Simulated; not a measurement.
Run report: GeSi$_{16}$, nudged elastic band (part 1 of 2)

- system: GeSi$_{16}$ (defect cell, 17 atoms in the cell)
- method: DFT PBEsol, scalar-relativistic, plane waves, PAW, PAW set soft_1, no spin polarisation

One setting was made poor on purpose. It belongs to a series of runs on one base structure; here: band between the two ends. Figures and captions count atoms from 1; the log counts them from 0 in places.

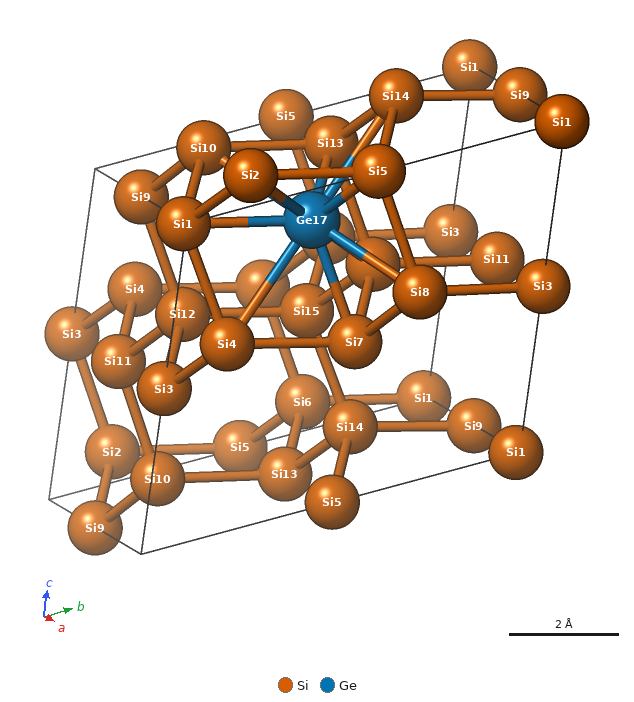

**Figure 1.** The starting structure (ball-and-stick view of the cell of the calculation, seen slightly off an axis; bonded neighbours outside the cell are drawn too; atoms are numbered from 1 in the order of the input). An atom can appear more than once, as a periodic image. Near neighbours in the periodic cell (some may lie outside the picture): Si has 1 Ge at 2.42 to 2.76 Å and 4 Si at 2.28 to 2.40 Å; Si has 4 Si at 2.28 to 2.34 Å; Ge has 10 Si at 2.42 to 2.76 Å.

## Results in brief

| quantity | value |
| --- | --- |
| outcome | converged |
| barrier, forward | 0.332 eV |
| barrier, backward | 0.332 eV |
| electrons treated | 78 |
| hardware | 1 thread of Arm Neoverse V1, 24 GiB of memory available, shared host |
| wall time | 11 min |
| peak memory | 0.75 GiB |

## Remarks

The program warns: the PAW datasets were made with another functional. A deliberately poor setting: long steps. The k-point mesh is coarse for a cell of this size, so the results may not be converged. The order of the saddle point was not checked.

## Input
```yaml
crystal:
  lattice:
    - [0.0, 5.43, 5.43]
    - [5.43, 0.0, 5.43]
    - [5.43, 5.43, 0.0]
  atoms:
    - { symbol: Si, position: [0.00465955, -0.01172594, 0.00337505] }
    - { symbol: Si, position: [0.1300856, 0.12026958, 0.12907296] }
    - { symbol: Si, position: [-0.00194035, 0.00067058, 0.5004109] }
    - { symbol: Si, position: [0.13004351, 0.12041946, 0.62007184] }
    - { symbol: Si, position: [0.00476839, 0.50338421, 0.00318074] }
    - { symbol: Si, position: [0.12628018, 0.624584, 0.12414825] }
    - { symbol: Si, position: [0.00459247, 0.50372554, 0.48784603] }
    - { symbol: Si, position: [0.13006753, 0.62930945, 0.61998793] }
    - { symbol: Si, position: [0.50144808, 0.00041106, -0.00252621] }
    - { symbol: Si, position: [0.62155052, 0.1202782, 0.12889206] }
    - { symbol: Si, position: [0.50144726, 0.00056609, 0.50027334] }
    - { symbol: Si, position: [0.62535694, 0.12490241, 0.62474509] }
    - { symbol: Si, position: [0.48993084, 0.50335331, 0.00294876] }
    - { symbol: Si, position: [0.62160692, 0.62898891, 0.12877091] }
    - { symbol: Si, position: [0.50144584, 0.49762709, 0.50019151] }
    - { symbol: Si, position: [0.62151062, 0.62920872, 0.61990692] }
    - { symbol: Ge, position: [0.87632159, 0.37457203, 0.87412213] }
basis:
  ecutwfc: 420.0
kpoints:
  mp_grid: { grid: [2, 2, 2] }
hamiltonian:
  xc: pbesol
  pseudopotentials: { kind: paw, paw: { folder: soft_1 } }
scf:
  occupations: { method: gaussian, width: 0.05 }
  lower_state_search: "off"
  max_iter: 60
neb:
  images: 3
  f_tol: 0.05
  max_iterations: 50
  order_check: false
  max_displacement: 0.5
  optimiser: fire
  final_atoms:
    - { symbol: Si, position: [5.03e-06, -9.381e-05, 8.223e-05] }
    - { symbol: Si, position: [0.12425283, 0.1239641, 0.12445037] }
    - { symbol: Si, position: [0.00440073, 0.00407484, 0.49583151] }
    - { symbol: Si, position: [0.12430692, 0.12401229, 0.62736953] }
    - { symbol: Si, position: [0.00448279, 0.49531501, 0.00467562] }
    - { symbol: Si, position: [0.12417065, 0.62729097, 0.12436358] }
    - { symbol: Si, position: [0.00445753, 0.49536455, 0.49571592] }
    - { symbol: Si, position: [0.13641181, 0.62114181, 0.6212073] }
    - { symbol: Si, position: [0.49560919, 0.00412964, 0.00464892] }
    - { symbol: Si, position: [0.62733203, 0.12396303, 0.12444906] }
    - { symbol: Si, position: [0.49568786, 0.00407614, 0.4958295] }
    - { symbol: Si, position: [0.62148568, 0.13546289, 0.62156327] }
    - { symbol: Si, position: [0.49552257, 0.49531407, 0.00467584] }
    - { symbol: Si, position: [0.62098948, 0.62100199, 0.1370205] }
    - { symbol: Si, position: [0.50008594, 0.49905811, 0.50075494] }
    - { symbol: Si, position: [0.62123412, 0.62113937, 0.6212009] }
    - { symbol: Ge, position: [0.75009674, 0.74862628, 0.75115737] }
```

Command:
```bash
dft run input.yaml --threads 1 --pin off --max-ram 3072MiB --backend cpu --events-out ev --progress --plain --runs-dir out
```

## Log
```
Warning: neb: disabling space-group detection — the band's intermediate images generally break the endpoint symmetry, so no spatial operation reduces the k-mesh or symmetrises the density, except that a semilocal band can use its path's symmetry ahead of convergence; time reversal is kept, so that k and −k are solved as one point where they differ and the mesh holds both, and exact exchange and, on two spinor components, a DFT+U term hold to it where the run has them: on two components no moment then forms, and a state that bears one, which a typed moment (crystal.atoms[].spin; refused beside efield: under a hybrid functional) reaches, can lie lower, under hf by electronvolts; crystal.symmetry.detect: false (a key that needs symmetry detection or time reversal refuses this as the deck is read) with time_reversal: false beside it drops time reversal too
Warning: [file] the record states the generating functional pbe (its physics header spells it `PBE`), which answers neither for hamiltonian.xc's functional nor for the pbesol family's — results may be inconsistent (PPs are generated against a specific XC)
Warning: [file] the record states the generating functional pbe (its physics header spells it `PBE`), which answers neither for hamiltonian.xc's functional nor for the pbesol family's — results may be inconsistent (PPs are generated against a specific XC)
Engine: dft, aarch64-unknown-linux-gnu
Pseudopotentials: kind: paw
Pseudopotential: Si, paw, valence charge 4, recommended cutoff 420 eV (normal), [file]
Pseudopotential: Ge, paw, valence charge 14, recommended cutoff 420 eV (normal), [file]
Functional definition: PBEsol
  exchange = pbesol_x
  correlation = pbesol_c
NEB image 0
Crystal: 17 atoms, lattice volume = 320.206 Å³
Basis set: ecut = 420 eV, 6231 PW (Γ), exchange–correlation on 108×108×108 points (8 copies of the dense FFT grid, shifted against one another)
Bands: 56, of which v1, the nominal top of the filled ones, is band 39 counted from 1 (38 counted from 0)
Symmetry: 1 space group operations
k-points: 8
Non-local potential: Si, projectors of the file, l = 0: 2, l = 1: 2, l = 2: 1
Non-local potential: Ge, projectors of the file, l = 0: 2, l = 1: 2, l = 2: 3, l = 3: 1
PAW form: soft (Blöchl's): semilocal exchange-correlation on the pseudo side does not see the compensation charge
PAW frozen core: Si, regenerated for the run's functional, and the local potential with it (the file was generated under x = pbe(κ = 0.804, μ = 0.2195149727645171), c = pbe(β = 0.06672455060314922))
PAW frozen core: Ge, regenerated for the run's functional, and the local potential with it (the file was generated under x = pbe(κ = 0.804, μ = 0.2195149727645171), c = pbe(β = 0.06672455060314922))
PAW one-centre angular grid: Si, 110 points (default); XC on 64 Gauss nodes
PAW one-centre angular grid: Ge, 590 points (default); XC on 64 Gauss nodes
Initial density: superposition of atomic densities (chi_scale 0.1, normalization cell, long waves kept (reshape's long-wave potential 0.02 eV rms))
Initial wavefunctions: pseudopotential atomic-orbital guess
Functional: x = pbesol(κ = 0.804, μ = 0.12345679012345678), c = pbesol(β = 0.046)
SCF iter   1: F=—  HF=-14195.170145 eV  |F-HF|=—  |Δ(HF+E_count)|=         —  Δρ=4.54e-2  dr2=6.06e0  ethr=3.10e-3  ⟨swp⟩=8.8  Hψ=2468  notcnv=0  defer=13
preconditioner: auto → Resta (q_TF=auto, 2.156 Å⁻¹)  ε∞=5.4  [insulator: Δε(μ)=0.285 eV  Ē_g=8.141 eV  σ=0.050 eV  W_gap=0.75  n_scr=58 (ndim 8)  ℏωp=17.1 eV  f_vac=0.000  D(μ)=9.73/eV (n_scr^D=64)  ε∞_Penn≈5.4]
SCF iter   2: F=—  HF=-14193.901362 eV  |F-HF|=—  |Δ(HF+E_count)|=    1.27e0  Δρ=2.57e-2  dr2=2.01e0  ethr=3.10e-3  ⟨swp⟩=2.0  Hψ=571  notcnv=0  defer=63
SCF iter   3: F=—  HF=-14193.324637 eV  |F-HF|=—  |Δ(HF+E_count)|=   5.77e-1  Δρ=2.58e-3  dr2=3.67e-2  ethr=2.57e-3  ⟨swp⟩=3.0  Hψ=742  notcnv=0  defer=63
SCF iter   4: F=—  HF=-14193.311157 eV  |F-HF|=—  |Δ(HF+E_count)|=   1.35e-2  Δρ=1.53e-3  dr2=7.69e-3  ethr=4.71e-5  ⟨swp⟩=2.5  Hψ=746  notcnv=0  defer=77
SCF iter   5: F=—  HF=-14193.313947 eV  |F-HF|=—  |Δ(HF+E_count)|=   2.79e-3  Δρ=4.24e-4  dr2=8.40e-4  ethr=9.86e-6  ⟨swp⟩=2.0  Hψ=699  notcnv=0  defer=77
SCF iter   6: F=—  HF=-14193.314246 eV  |F-HF|=—  |Δ(HF+E_count)|=   2.99e-4  Δρ=7.48e-5  dr2=2.39e-5  ethr=1.08e-6  ⟨swp⟩=2.0  Hψ=684  notcnv=0  defer=77
SCF iter   7: F=—  HF=-14193.314249 eV  |F-HF|=—  |Δ(HF+E_count)|=   3.40e-6  Δρ=1.99e-5  dr2=1.06e-6  ethr=3.06e-8  ⟨swp⟩=2.0  Hψ=755  notcnv=0  defer=77
SCF iter   8: F=-14193.314251 eV  HF=-14193.314251 eV  |F-HF|=8.12e-9  |Δ(HF+E_count)|=   1.23e-6  Δρ=2.85e-6  dr2=5.25e-8  ethr=1.28e-10  ⟨swp⟩=5.0  Hψ=1558  notcnv=0
SCF 1 converged in 8 iterations: F = -14193.314251 eV  dr2 = 5.25e-8
  greatest PAW one-centre occupation: 0.998 electrons in one spin orbital (limit 2), on the Ge atom at site 16 (counted from 0), in its partial waves of l = 2
NSCF: frozen V_eff on 8 k-points
NEB image 4
SCF iter   1: F=—  HF=-14195.170335 eV  |F-HF|=—  |Δ(HF+E_count)|=         —  Δρ=4.54e-2  dr2=6.06e0  ethr=3.10e-3  ⟨swp⟩=8.8  Hψ=2464  notcnv=0  defer=18
preconditioner: auto → Resta (q_TF=auto, 2.156 Å⁻¹)  ε∞=5.4  [insulator: Δε(μ)=0.283 eV  Ē_g=8.141 eV  σ=0.050 eV  W_gap=0.76  n_scr=58 (ndim 8)  ℏωp=17.1 eV  f_vac=0.000  D(μ)=9.75/eV (n_scr^D=64)  ε∞_Penn≈5.4]
SCF iter   2: F=—  HF=-14193.901222 eV  |F-HF|=—  |Δ(HF+E_count)|=    1.27e0  Δρ=2.57e-2  dr2=2.01e0  ethr=3.10e-3  ⟨swp⟩=2.0  Hψ=571  notcnv=0  defer=63
SCF iter   3: F=—  HF=-14193.325236 eV  |F-HF|=—  |Δ(HF+E_count)|=   5.76e-1  Δρ=2.60e-3  dr2=3.70e-2  ethr=2.57e-3  ⟨swp⟩=3.0  Hψ=742  notcnv=0  defer=65
SCF iter   4: F=—  HF=-14193.311044 eV  |F-HF|=—  |Δ(HF+E_count)|=   1.42e-2  Δρ=1.53e-3  dr2=7.74e-3  ethr=4.74e-5  ⟨swp⟩=2.5  Hψ=750  notcnv=0  defer=77
SCF iter   5: F=—  HF=-14193.313864 eV  |F-HF|=—  |Δ(HF+E_count)|=   2.82e-3  Δρ=4.23e-4  dr2=8.42e-4  ethr=9.92e-6  ⟨swp⟩=2.0  Hψ=699  notcnv=0  defer=77
SCF iter   6: F=—  HF=-14193.314177 eV  |F-HF|=—  |Δ(HF+E_count)|=   3.13e-4  Δρ=7.47e-5  dr2=2.39e-5  ethr=1.08e-6  ⟨swp⟩=2.0  Hψ=684  notcnv=0  defer=77
SCF iter   7: F=—  HF=-14193.314163 eV  |F-HF|=—  |Δ(HF+E_count)|=   1.39e-5  Δρ=1.98e-5  dr2=1.04e-6  ethr=3.06e-8  ⟨swp⟩=2.0  Hψ=755  notcnv=0  defer=77
SCF iter   8: F=-14193.314164 eV  HF=-14193.314164 eV  |F-HF|=9.36e-9  |Δ(HF+E_count)|=   1.16e-6  Δρ=2.89e-6  dr2=5.48e-8  ethr=1.28e-10  ⟨swp⟩=5.0  Hψ=1560  notcnv=0
SCF 2 converged in 8 iterations: F = -14193.314164 eV  dr2 = 5.48e-8
NSCF: frozen V_eff on 8 k-points
NEB end point (image 0): max|allowed force component| = 2.813e-3 eV/Å (the criterion of neb.relax_end_points is 1.000e-2)
NEB end point (image 4): max|allowed force component| = 1.682e-2 eV/Å (the criterion of neb.relax_end_points is 1.000e-2)
NEB image 1
SCF iter   1: F=—  HF=-14194.348974 eV  |F-HF|=—  |Δ(HF+E_count)|=         —  Δρ=4.58e-2  dr2=6.17e0  ethr=3.10e-3  ⟨swp⟩=9.8  Hψ=2630  notcnv=0  defer=13
preconditioner: auto → Kerker (q_TF=auto, 2.156 Å⁻¹)  [metal: Δε(μ)=0.069 eV  Ē_g=8.163 eV  σ=0.050 eV  W_gap=0.48  n_scr=58 (ndim 8)  ℏωp=17.1 eV  f_vac=0.000  D(μ)=8.31/eV (n_scr^D=58)]
SCF iter   2: F=—  HF=-14193.170956 eV  |F-HF|=—  |Δ(HF+E_count)|=    1.18e0  Δρ=2.76e-2  dr2=2.43e0  ethr=3.10e-3  ⟨swp⟩=2.0  Hψ=545  notcnv=0  defer=54
SCF iter   3: F=—  HF=-14192.454243 eV  |F-HF|=—  |Δ(HF+E_count)|=   7.17e-1  Δρ=3.32e-3  dr2=4.85e-2  ethr=3.10e-3  ⟨swp⟩=2.6  Hψ=658  notcnv=0  defer=54
SCF iter   4: F=—  HF=-14192.445420 eV  |F-HF|=—  |Δ(HF+E_count)|=   8.82e-3  Δρ=2.16e-3  dr2=2.08e-2  ethr=6.22e-5  ⟨swp⟩=2.0  Hψ=735  notcnv=0  defer=87
SCF iter   5: F=—  HF=-14192.445982 eV  |F-HF|=—  |Δ(HF+E_count)|=   5.62e-4  Δρ=8.95e-4  dr2=5.21e-3  ethr=2.67e-5  ⟨swp⟩=2.0  Hψ=401  notcnv=0  defer=87
[...]
NEB image 2
preconditioner: auto → Resta (q_TF=auto, 2.156 Å⁻¹)  ε∞=5.4  [insulator: Δε(μ)=0.531 eV  Ē_g=8.188 eV  σ=0.050 eV  W_gap=0.68  n_scr=58 (ndim 8)  ℏωp=17.1 eV  f_vac=0.000  D(μ)=8.34/eV (n_scr^D=58)  ε∞_Penn≈5.4]
NEB image 3
preconditioner: auto → Resta (q_TF=auto, 2.156 Å⁻¹)  ε∞=5.4  [insulator: Δε(μ)=0.074 eV  Ē_g=8.163 eV  σ=0.050 eV  W_gap=0.51  n_scr=58 (ndim 8)  ℏωp=17.1 eV  f_vac=0.000  D(μ)=8.72/eV (n_scr^D=58)  ε∞_Penn≈5.4]
preconditioner: auto → Kerker (q_TF=auto, 2.156 Å⁻¹)  [metal: Δε(μ)=0.043 eV  Ē_g=8.094 eV  σ=0.050 eV  W_gap=0.40  n_scr=58 (ndim 8)  ℏωp=17.1 eV  f_vac=0.000  D(μ)=14.59/eV (n_scr^D=136)]
NEB iter   1: max|band force component| = 1.676e0 eV/Å  barrier→ = 1.2363 eV  barrier← = 1.2362 eV  Δτ_max = 0.0242 Å  (42 SCF iters)
NEB image 1
Initial density: handed on by an earlier stage of this run
Initial wavefunctions: those handed on with the density
preconditioner: auto → Kerker (q_TF=auto, 2.156 Å⁻¹)  [metal: Δε(μ)=0.042 eV  Ē_g=7.993 eV  σ=0.050 eV  W_gap=0.41  n_scr=58 (ndim 8)  ℏωp=17.1 eV  f_vac=0.000  D(μ)=16.94/eV (n_scr^D=168)]
NEB image 2
eigensolver tolerance schedule calibrated: the retry pair's looser diagonalisation under-reported the residual by θ = 0.26 (0.11/decade); ethr = c·dr2/N_el runs at the constant in force after the calibration composes with the one it found (an armed cap, an earlier calibration), c = 8.5e-2
preconditioner: auto → Resta (q_TF=auto, 2.156 Å⁻¹)  ε∞=5.6  [insulator: Δε(μ)=0.431 eV  Ē_g=8.021 eV  σ=0.050 eV  W_gap=0.50  n_scr=58 (ndim 8)  ℏωp=17.1 eV  f_vac=0.000  D(μ)=5.81/eV (n_scr^D=26)  ε∞_Penn≈5.6]
NEB image 3
preconditioner: auto → Kerker (q_TF=auto, 2.156 Å⁻¹)  [metal: Δε(μ)=0.040 eV  Ē_g=7.993 eV  σ=0.050 eV  W_gap=0.39  n_scr=58 (ndim 8)  ℏωp=17.1 eV  f_vac=0.000  D(μ)=17.45/eV (n_scr^D=168)]
NEB iter   2: max|band force component| = 1.159e0 eV/Å  barrier→ = 1.0005 eV  barrier← = 1.0004 eV  Δτ_max = 0.0406 Å  (20 SCF iters)
[... from here on the SCF iterations and repeated set-up lines of each step are left out, up to the last step ...]
NEB image 1
NEB image 2
NEB image 3
NEB iter   3: max|band force component| = 4.155e-1 eV/Å  barrier→ = 0.7690 eV  barrier← = 0.7689 eV  CI = image 2  Δτ_max = 0.0437 Å  (19 SCF iters)
NEB image 1
NEB image 2
NEB image 3
NEB iter   4: max|band force component| = 4.884e-1 eV/Å  barrier→ = 0.7163 eV  barrier← = 0.7162 eV  CI = image 2  Δτ_max = 0.0030 Å  (21 SCF iters)
NEB image 1
NEB image 2
NEB image 3
NEB iter   5: max|band force component| = 4.624e-1 eV/Å  barrier→ = 0.7071 eV  barrier← = 0.7070 eV  CI = image 2  Δτ_max = 0.0059 Å  (12 SCF iters)
NEB image 1
NEB image 2
NEB image 3
NEB iter   6: max|band force component| = 4.125e-1 eV/Å  barrier→ = 0.6908 eV  barrier← = 0.6907 eV  CI = image 2  Δτ_max = 0.0085 Å  (15 SCF iters)
NEB image 1
NEB image 2
NEB image 3
NEB iter   7: max|band force component| = 3.433e-1 eV/Å  barrier→ = 0.6711 eV  barrier← = 0.6710 eV  CI = image 2  Δτ_max = 0.0106 Å  (15 SCF iters)
NEB image 1
NEB image 2
NEB image 3
NEB iter   8: max|band force component| = 2.616e-1 eV/Å  barrier→ = 0.6519 eV  barrier← = 0.6518 eV  CI = image 2  Δτ_max = 0.0121 Å  (15 SCF iters)
NEB image 1
NEB image 2
NEB image 3
NEB iter   9: max|band force component| = 2.492e-1 eV/Å  barrier→ = 0.6362 eV  barrier← = 0.6361 eV  CI = image 2  Δτ_max = 0.0128 Å  (18 SCF iters)
NEB image 1
NEB image 2
NEB image 3
NEB iter  10: max|band force component| = 2.783e-1 eV/Å  barrier→ = 0.6244 eV  barrier← = 0.6243 eV  CI = image 2  Δτ_max = 0.0140 Å  (17 SCF iters)
NEB image 1
NEB image 2
NEB image 3
NEB iter  11: max|band force component| = 2.928e-1 eV/Å  barrier→ = 0.6135 eV  barrier← = 0.6134 eV  CI = image 2  Δτ_max = 0.0155 Å  (17 SCF iters)
NEB image 1
NEB image 2
NEB image 3
NEB iter  12: max|band force component| = 2.829e-1 eV/Å  barrier→ = 0.5995 eV  barrier← = 0.5994 eV  CI = image 2  Δτ_max = 0.0203 Å  (18 SCF iters)
NEB image 1
NEB image 2
NEB image 3
NEB iter  13: max|band force component| = 2.415e-1 eV/Å  barrier→ = 0.5777 eV  barrier← = 0.5777 eV  CI = image 2  Δτ_max = 0.0251 Å  (17 SCF iters)
NEB image 1
NEB image 2
NEB image 3
NEB iter  14: max|band force component| = 1.678e-1 eV/Å  barrier→ = 0.5464 eV  barrier← = 0.5464 eV  CI = image 2  Δτ_max = 0.0292 Å  (16 SCF iters)
NEB image 1
NEB image 2
NEB image 3
NEB iter  15: max|band force component| = 1.291e-1 eV/Å  barrier→ = 0.5100 eV  barrier← = 0.5099 eV  CI = image 2  Δτ_max = 0.0312 Å  (18 SCF iters)
NEB image 1
NEB image 2
NEB image 3
NEB iter  16: max|band force component| = 1.814e-1 eV/Å  barrier→ = 0.4768 eV  barrier← = 0.4767 eV  CI = image 2  Δτ_max = 0.0304 Å  (18 SCF iters)
NEB image 1
NEB image 2
NEB image 3
NEB iter  17: max|band force component| = 1.852e-1 eV/Å  barrier→ = 0.4482 eV  barrier← = 0.4481 eV  CI = image 2  Δτ_max = 0.0360 Å  (18 SCF iters)
NEB image 1
NEB image 2
NEB image 3
NEB iter  18: max|band force component| = 1.842e-1 eV/Å  barrier→ = 0.4156 eV  barrier← = 0.4155 eV  CI = image 2  Δτ_max = 0.0419 Å  (19 SCF iters)
NEB image 1
NEB image 2
NEB image 3
NEB iter  19: max|band force component| = 1.463e-1 eV/Å  barrier→ = 0.3802 eV  barrier← = 0.3801 eV  CI = image 2  Δτ_max = 0.0489 Å  (19 SCF iters)
NEB image 1
NEB image 2
NEB image 3
NEB iter  20: max|band force component| = 1.492e-1 eV/Å  barrier→ = 0.3582 eV  barrier← = 0.3581 eV  CI = image 2  Δτ_max = 0.0016 Å  (18 SCF iters)
NEB image 1
NEB image 2
NEB image 3
NEB iter  21: max|band force component| = 1.372e-1 eV/Å  barrier→ = 0.3572 eV  barrier← = 0.3571 eV  CI = image 2  Δτ_max = 0.0030 Å  (12 SCF iters)
NEB image 1
NEB image 2
NEB image 3
NEB iter  22: max|band force component| = 1.152e-1 eV/Å  barrier→ = 0.3556 eV  barrier← = 0.3555 eV  CI = image 2  Δτ_max = 0.0042 Å  (12 SCF iters)
NEB image 1
NEB image 2
NEB image 3
NEB iter  23: max|band force component| = 8.688e-2 eV/Å  barrier→ = 0.3538 eV  barrier← = 0.3538 eV  CI = image 2  Δτ_max = 0.0051 Å  (13 SCF iters)
NEB image 1
NEB image 2
NEB image 3
NEB iter  24: max|band force component| = 9.393e-2 eV/Å  barrier→ = 0.3524 eV  barrier← = 0.3523 eV  CI = image 2  Δτ_max = 0.0055 Å  (13 SCF iters)
NEB image 1
NEB image 2
NEB image 3
NEB iter  25: max|band force component| = 9.502e-2 eV/Å  barrier→ = 0.3514 eV  barrier← = 0.3513 eV  CI = image 2  Δτ_max = 0.0055 Å  (14 SCF iters)
NEB image 1
NEB image 2
NEB image 3
```
